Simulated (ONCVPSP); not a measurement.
**Silver: generating and testing an ONCV potential**

Do these settings give a usable potential? It is generated, then checked for transferability, scattering, ghosts and hardness.

The numbers are computed with ONCVPSP 4.0.1.1 (patched build) (LDA (Perdew-Wang 92), scalar-relativistic, spin-unpolarised reference atom).

## Step 1: The design

Typed settings, in words:

- element: silver (Ag, Z = 47)
- type: optimised norm-conserving Vanderbilt (ONCV)
- frozen core: [Ar] 3d10
- valence charge: 19
- reference configuration: 4s2 4p6 4d10 5s1
- partial waves: 4s+5s: rc 1.65 bohr, ncon 3, nbas 8, qcut 8.5 1/bohr, 2 projectors; 4p: rc 1.25 bohr, ncon 4, nbas 7, qcut 9.6 1/bohr, 2 projectors, debl 3.6 Ha; 4d: rc 1.36 bohr, ncon 4, nbas 9, qcut 7.5 1/bohr, 1 projector
- local potential: polynomial inside 0.80 bohr (lpopt 5, dvloc0 1 Ha)
- core correction: Teter function fitted to the true core (icmod 2), fcfact 0.45

The nodes and maxima of the atom's own shells, from an earlier all-electron run, set the scale for the radii.

All-electron outer shells of the reference configuration (LDA (PZ), scalar-relativistic, ld1.x):

```
shell  level (eV)  outermost node (bohr)  outermost maximum (bohr)
   3d     -358.91                      –                      0.27
   4s      -95.08                   0.44                      0.82
   4p      -58.67                   0.44                      0.87
   4d       -7.66                   0.43                      1.04
   5s       -4.72                   1.11                      2.49
   5p       -0.85                   1.25                      3.67
```

## Step 2: The generation run

Input file Ag.dat:

```
# ATOM AND REFERENCE CONFIGURATION
# atsym  z   nc   nv     iexc    psfile
  Ag 47.00    6    4  -001012      upf
#
#   n    l    f
    1    0    2.00
    2    0    2.00
    2    1    6.00
    3    0    2.00
    3    1    6.00
    3    2   10.00
    4    0    2.00
    4    1    6.00
    4    2   10.00
    5    0    1.00
#
# PSEUDOPOTENTIAL AND OPTIMIZATION
# lmax
    2
#
#   l,   rc,      ep,       ncon, nbas, qcut
    0    1.65    0.00    3    8    8.50
    1    1.25    0.00    4    7    9.60
    2    1.36    0.00    4    9    7.50
#
# LOCAL POTENTIAL
# lloc, lpopt,  rc(5),   dvloc0
    4    5    0.80    1.00
#
# VANDERBILT-KLEINMAN-BYLANDER PROJECTORs
# l, nproj, debl
    0    2    1.30
    1    2    3.60
    2    1    3.90
#
# MODEL CORE CHARGE
# icmod, fcfact, rcfact
    2    0.45    1.10
#
# LOG DERIVATIVE ANALYSIS
# epsh1, epsh2, depsh
   -5.00    5.00    0.04
#
# OUTPUT GRID
# rlmax, drl
    6.00    0.01
#
# TEST CONFIGURATIONS
# ncnf
    4
# nvcnf
#   n    l    f
    4
    4    0    2.00
    4    1    6.00
    4    2   10.00
    5    0    0.00
#
    4
    4    0    2.00
    4    1    6.00
    4    2    9.00
    5    0    0.00
#
    4
    4    0    2.00
    4    1    6.00
    4    2    8.00
    5    0    0.00
#
    5
    4    0    2.00
    4    1    6.00
    4    2   10.00
    5    0    0.00
    5    1    1.00
#
```

The run is started by

```
$ oncvpsp.x < Ag.dat > Ag.out
```

What the program wrote to Ag.out (without the consistency checks and plot data):

```text
ONCVPSP  (Optimized Norm-Conservinng Vanderbilt PSeudopotential)
scalar-relativistic version 4.0.1.1, modified

#   n    l    f        energy (Ha)
    1    0    2.00    -9.2972048E+02
    2    0    2.00    -1.3692179E+02
    2    1    6.00    -1.2289623E+02
    3    0    2.00    -2.5083856E+01
    3    1    6.00    -2.0477039E+01
    3    2   10.00    -1.3188980E+01
    4    0    2.00    -3.4940370E+00
    4    1    6.00    -2.1560039E+00
    4    2   10.00    -2.8158025E-01
    5    0    1.00    -1.7319693E-01

Reference configufation results
  iterations    31
  all-electron total energy (Ha)   -5.31113439D+03

Begin loop to  construct optimized pseudo wave functions
and semi-local pseudopoentials for all angular momenta

Calculating optimized projector #   1

 for l=   0

    Fraction of norm inside rc  0.976720
    Optimizing pswf for qcut=   8.50 a_B^-1,  ecut=  36.14 Ha
    Residual kinetic energy error=  1.23D-07 Ha

    Energy error per electron        Cutoff
         Ha          eV             Ha
         0.01000     0.27211       15.25
         0.00100     0.02721       21.89
         0.00010     0.00272       26.53
         0.00001     0.00027       30.05

Calculating optimized projector #   2

 for l=   0

    Fraction of norm inside rc  0.069935
    Optimizing pswf for qcut=   8.50 a_B^-1,  ecut=  36.14 Ha
    Residual kinetic energy error=  1.05D-07 Ha

    Energy error per electron        Cutoff
         Ha          eV             Ha
         0.01000     0.27211        6.08
         0.00100     0.02721       19.30
         0.00010     0.00272       25.29
         0.00001     0.00027       29.49

   Wellstate for l =  1  n =  6
     eigenvalue =   1.4440
     asymptotic potential =   1.9440
     half-point radius =  3.7163

Calculating optimized projector #   1

 for l=   1

    Fraction of norm inside rc  0.782218
    Optimizing pswf for qcut=   9.59 a_B^-1,  ecut=  45.99 Ha
    Residual kinetic energy error=  4.41D-05 Ha

    Energy error per electron        Cutoff
         Ha          eV             Ha
         0.01000     0.27211       24.79
         0.00100     0.02721       36.16
         0.00010     0.00272       43.27
         0.00001     0.00027       86.43

Calculating optimized projector #   2

 for l=   1

    Fraction of norm inside rc  0.042170
    Optimizing pswf for qcut=   9.59 a_B^-1,  ecut=  45.99 Ha
    Residual kinetic energy error=  2.96D-05 Ha

    Energy error per electron        Cutoff
         Ha          eV             Ha
         0.01000     0.27211       12.71
         0.00100     0.02721       32.22
         0.00010     0.00272       41.77
         0.00001     0.00027       62.04

Calculating optimized projector #   1

 for l=   2

    Fraction of norm inside rc  0.555309
    Optimizing pswf for qcut=   7.50 a_B^-1,  ecut=  28.11 Ha
    Residual kinetic energy error=  1.40D-03 Ha

    Energy error per electron        Cutoff
         Ha          eV             Ha
         0.01000     0.27211       22.86
         0.00100     0.02721       30.01
         0.00010     0.00272      141.21
         0.00001     0.00027      171.07

Construct Vanderbilt / Kleinmman-Bylander projectors

B matrix Hermiticity error, ll=   0
   1   2    3.9308E-04

  Orthonormal projector coefficients  2.0028E+01  2.3626E+00

B matrix Hermiticity error, ll=   1
   1   2   -4.8183E-04

  Orthonormal projector coefficients  1.7115E+01  2.4714E+00

Model core correction analysis
  based on d2Exc/dn_idn_j

d2excae - all-electron derivatives

   -3.120900D-02   -2.837815D-02   -1.819840D-02   -1.703382D-03
   -2.837825D-02   -2.677887D-02   -1.873515D-02   -2.194825D-03
   -1.819857D-02   -1.873525D-02   -1.772736D-02   -7.599549D-03
   -1.703388D-03   -2.194773D-03   -7.597258D-03   -2.823569D-02

d2excps - pseudofunction derivatives with no core correction

   -4.494171D-02   -3.369206D-02   -1.964097D-02   -2.708233D-03
   -3.369293D-02   -3.135514D-02   -2.108369D-02   -2.516118D-03
   -1.964135D-02   -2.108385D-02   -1.916486D-02   -7.667744D-03
   -2.708533D-03   -2.516081D-03   -7.665455D-03   -2.830225D-02

rms 2nd derivative error    4.224290E-03

amplitude prefactor, scale prefactor
   16.3778    1.1063

d2excps - pseudofunction derivatives with core correction

   -2.837564D-02   -2.666067D-02   -1.728501D-02   -1.622056D-03
   -2.666064D-02   -2.739694D-02   -1.958305D-02   -2.082681D-03
   -1.728508D-02   -1.958314D-02   -1.855762D-02   -7.528939D-03
   -1.622052D-03   -2.082626D-03   -7.526648D-03   -2.823004D-02

rms 2nd derivative error    1.065193E-03

Pseudoatom total energy -147.448543

Diagnostic tests using Vanderbilt-Kleinman-Bylander pseudopotentials
  1 or more projectors used as specified by nproj input data

   l    rcore       rmatch      e in        delta e   norm test  slope test

   0   1.6505840   1.7006993  -3.4940370   0.0000039   1.0002078   1.0001848
   0   1.6505840   1.7006993  -0.1731969   0.0000038   1.0000427   1.0000258

   1   1.2535178   1.2915773  -2.1560039  -0.0000183   1.0001820   1.0002074
   1   1.2535178   1.2915773   1.4439961   0.0000444   1.0005271   1.0005271

   2   1.3630200   1.4044043  -0.2815802  -0.0000013   1.0000012   1.0000119

 Testing for bound ghosts
   n   l    E NL Schr. Eq   E Basis Diag.   E Cutoff

   1   0       -3.494033       -3.494033     97.33
   2   0       -0.173193       -0.119306     97.33

   2   1       -2.156022       -2.155908    141.86

   3   2       -0.281582       -0.273338    185.24

 Testing for highly-localized positive-energy ghosts
       l    <radius>/rc     E Basis Diag.   E Cutoff

       0        0.196199        1.276786     97.33  WARNING - GHOST(+)

Test configuration 0

   n   l     f        eae           eps        diff
   1   0  2.0000 -929.72048469
   2   0  2.0000 -136.92179388
   2   1  6.0000 -122.89622508
   3   0  2.0000  -25.08385601
   3   1  6.0000  -20.47703880
   3   2 10.0000  -13.18897965
   4   0  2.0000   -3.49403696   -3.49403311    3.86D-06
   4   1  6.0000   -2.15600385   -2.15602216   -1.83D-05
   4   2 10.0000   -0.28158025   -0.28158157   -1.33D-06
   5   0  1.0000   -0.17319693   -0.17319310    3.83D-06

    Total energies and differences
      AE_ref= -5.31113439D+03  AE_tst= -5.31113439D+03  dif=  0.00D+00
      PS_ref= -1.47448543D+02  PS_tst= -1.47448543D+02  dif= -2.84D-13
      PSP excitation error=  2.84D-13

Test configuration 1

   n   l     f        eae           eps        diff
   1   0  2.0000 -930.02389455
   2   0  2.0000 -137.22101923
   2   1  6.0000 -123.19570695
   3   0  2.0000  -25.38463452
   3   1  6.0000  -20.77780404
   3   2 10.0000  -13.48933879
   4   0  2.0000   -3.79864241   -3.79969109   -1.05D-03
   4   1  6.0000   -2.46169618   -2.46205762   -3.61D-04
   4   2 10.0000   -0.58504281   -0.58504326   -4.48D-07

    Total energies and differences
      AE_ref= -5.31113439D+03  AE_tst= -5.31083690D+03  dif=  2.97D-01
      PS_ref= -1.47448543D+02  PS_tst= -1.47150973D+02  dif=  2.98D-01
      PSP excitation error= -7.29D-05

Test configuration 2

   n   l     f        eae           eps        diff
   1   0  2.0000 -930.55971273
   2   0  2.0000 -137.76097525
   2   1  6.0000 -123.73533188
   3   0  2.0000  -25.92215944
   3   1  6.0000  -21.31532701
   3   2 10.0000  -14.02739680
   4   0  2.0000   -4.32362678   -4.32449429   -8.68D-04
   4   1  6.0000   -2.98062757   -2.98077989   -1.52D-04
   4   2  9.0000   -1.07127425   -1.07119680    7.75D-05

    Total energies and differences
      AE_ref= -5.31113439D+03  AE_tst= -5.31001426D+03  dif=  1.12D+00
      PS_ref= -1.47448543D+02  PS_tst= -1.46328283D+02  dif=  1.12D+00
      PSP excitation error= -1.24D-04

Test configuration 3

   n   l     f        eae           eps        diff
   1   0  2.0000 -931.17464640
   2   0  2.0000 -138.38174577
   2   1  6.0000 -124.35573284
   3   0  2.0000  -26.53663179
   3   1  6.0000  -21.92980367
   3   2 10.0000  -14.64295862
   4   0  2.0000   -4.91381341   -4.91472471   -9.11D-04
   4   1  6.0000   -3.56207985   -3.56173728    3.43D-04
   4   2  8.0000   -1.61597516   -1.61547139    5.04D-04

    Total energies and differences
      AE_ref= -5.31113439D+03  AE_tst= -5.30867517D+03  dif=  2.46D+00
      PS_ref= -1.47448543D+02  PS_tst= -1.44989285D+02  dif=  2.46D+00
      PSP excitation error= -3.42D-05

Test configuration 4

   n   l     f        eae           eps        diff
   1   0  2.0000 -929.79182876
   2   0  2.0000 -136.99095716
   2   1  6.0000 -122.96546115
   3   0  2.0000  -25.15409219
   3   1  6.0000  -20.54725600
   3   2 10.0000  -13.25896523
   4   0  2.0000   -3.56641196   -3.56731176   -9.00D-04
   4   1  6.0000   -2.22887078   -2.22916367   -2.93D-04
   4   2 10.0000   -0.35264783   -0.35263430    1.35D-05
   5   1  1.0000   -0.06811686   -0.06811699   -1.30D-07

    Total energies and differences
      AE_ref= -5.31113439D+03  AE_tst= -5.31098672D+03  dif=  1.48D-01
      PS_ref= -1.47448543D+02  PS_tst= -1.47300829D+02  dif=  1.48D-01
      PSP excitation error= -4.06D-05
```

Run time: 3.5 s. Hardware: 1 thread of Neoverse-V2, shared host.

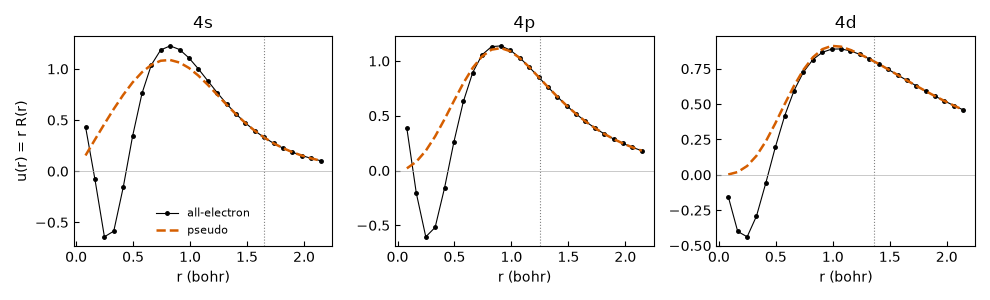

All-electron and pseudo partial waves (4s, 4p, 4d), with the matching radii dotted. The curves join 26 sampled radii, too few to resolve the innermost nodes.

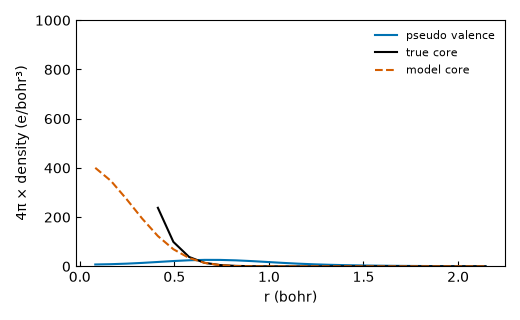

Valence density, true core and model core. The true core is left out near the nucleus, where the program caps it.

## Step 3: Transferability, from the output's test configurations

The tests as a table, with energies relative to 4s2 4p6 4d10 5s1.

```tsv
valence configuration	charge	ΔE all-electron (eV)	error AE − PS (meV)
4s2 4p6 4d10 5s0	+1	8.095	-2.0
4s2 4p6 4d9 5s0	+2	30.480	-3.4
4s2 4p6 4d8 5s0	+3	66.919	-0.9
4s2 4p6 4d10 5s0 5p1	0	4.018	-1.1
```

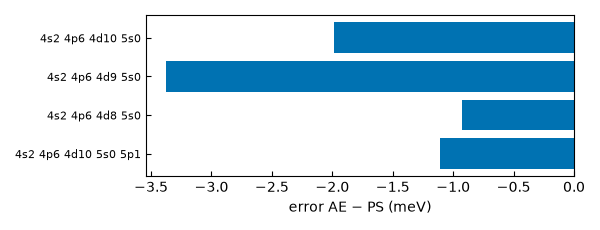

Error of the potential in each test configuration.

## Step 4: Does it scatter like the atom?

Taken from the files of the generation run. The phase is arctan(r·R′/R) of the radial function R, unwrapped, with energies in Ha. A pole is an energy at which the radial function vanishes at the test radius. The pseudo phase is shifted by a multiple of π to meet the all-electron one at the reference energy. Levels narrower than the energy grid can be missing from the poles. The last column is the largest difference on the grid between −0.5 and +0.5 Ha.

```tsv
channel	radius (bohr)	reference (Ha)	poles AE	poles PS	window around the reference with phases within 0.05 rad (Ha)	largest difference near zero (rad)
s	1.67	-0.17	-3.25	-3.25, 1.26	below 1.1	0.001
p	1.27	-2.16	-0.16	-0.16	the whole range	0.000
d	1.38	-0.28	1.75	1.74	the whole range	0.000
```

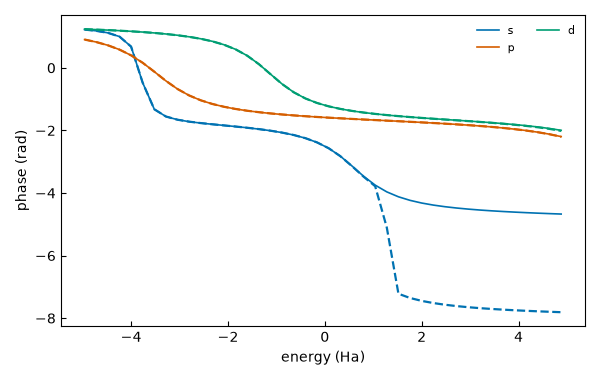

All-electron (solid) and pseudo (dashed) phases against energy.

## Step 5: Plane-wave cutoff and ghosts

From the same output: the cutoffs (Ha) at which the residual kinetic energy of the hardest occupied pseudo-wave falls to 1 and 0.1 mHa per electron are 36 Ha and 141 Ha.

The program's own ghost test: no bound ghost flagged; GHOST(+) flagged for s at 34.7 eV.

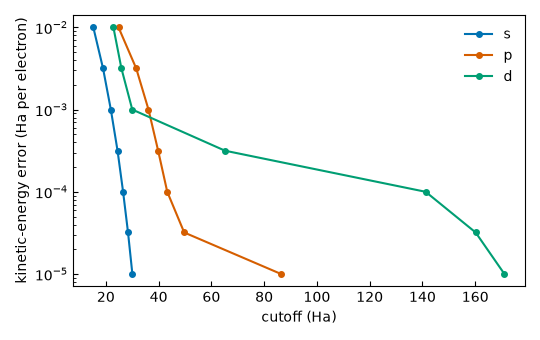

Convergence profile of the first projector's wave in each channel.

## Step 6: Outcome

| quantity | value |
| --- | --- |
| cutoffs for 1 and 0.1 mHa per electron, occupied waves | 36 Ha and 141 Ha |
| bound ghosts | none found |
| GHOST(+) flags | s at 35 eV |
| largest test error (AE − PS) | -3.4 meV, for 4s2 4p6 4d9 5s0 |
| largest phase difference near zero energy, channels read | 0.001 rad |
| rms error of d²Exc/dn², without and with the model core | 4.22 and 1.07 mHa |

By total energies transferability is very good: the largest error is 3.4 meV on 30.5 eV, for 4s2 4p6 4d9 5s0. The potential is hard: the looser tolerance needs 36 Ha. The tighter tolerance needs 141 Ha, and converged work needs a cutoff nearer that. At the looser tolerance the 4p wave is the slowest; 4d needs 30 Ha. No bound ghost shows below the valence levels. Near zero energy the phases of the channels with partial waves agree within 0.001 rad. The pseudo curves have a pole with no partner nearby in the atom's: s at 1.26 Ha. At positive energy that is a spurious or a displaced resonance. The program also flags highly localised states, GHOST(+) (s). All of this concerns the isolated atom, not yet a solid.
